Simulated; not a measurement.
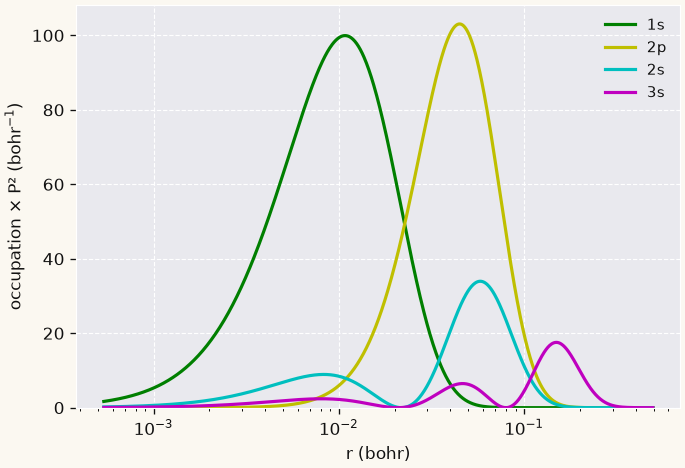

System: the neptunium ion Np⁸¹⁺, configuration [Ne] 3s2. The calculation used the in-house radial solver at this level: non-relativistic Kohn-Sham, TPSS, spin-polarised, spherical densities, point nucleus.

The plot shows the radial probability densities P² of 3s, 2p, 2s and 1s, each times its occupation.

Q: What does the plot show?

Answer: 1s: outer maximum at 0.0108 bohr, ⟨r⟩ = 0.0162 bohr, 0 nodes, eigenvalue −110.6 keV; 2p: outer maximum at 0.0448 bohr, ⟨r⟩ = 0.0565 bohr, 0 nodes, eigenvalue −24.79 keV; 2s: outer maximum at 0.0579 bohr, ⟨r⟩ = 0.0670 bohr, 1 node, eigenvalue −25.26 keV; 3s: outer maximum at 0.149 bohr, ⟨r⟩ = 0.155 bohr, 2 nodes, eigenvalue −10.75 keV.

Run time: the run behind this took 0.08 s on one thread (processor not recorded).
